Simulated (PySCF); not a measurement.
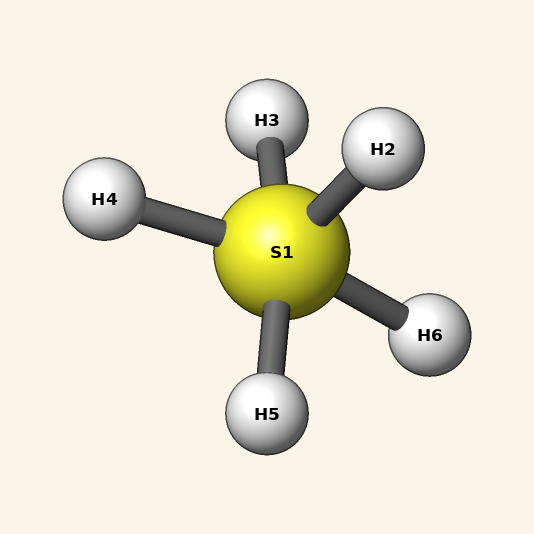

Every bond is drawn as one stick. The species has charge +1 and is a spin singlet. The computed structure is the end point of a PBE0/def2-TZVP optimisation. Level of theory: PBE0/def2-TZVP (PySCF 2.14.0).

List the Mayer bond orders of S1–H2, S1–H3 (one bond of each equivalent set).

```tsv
bond	Mayer order	length (Å)
S1–H2	0.89	1.352
S1–H3	0.80	1.403
```

Cost: the PySCF run behind this (6 atoms in its input) took 26 s of wall time on 2 threads of Arm Neoverse N1. The host was shared with other jobs, which can slow a run.
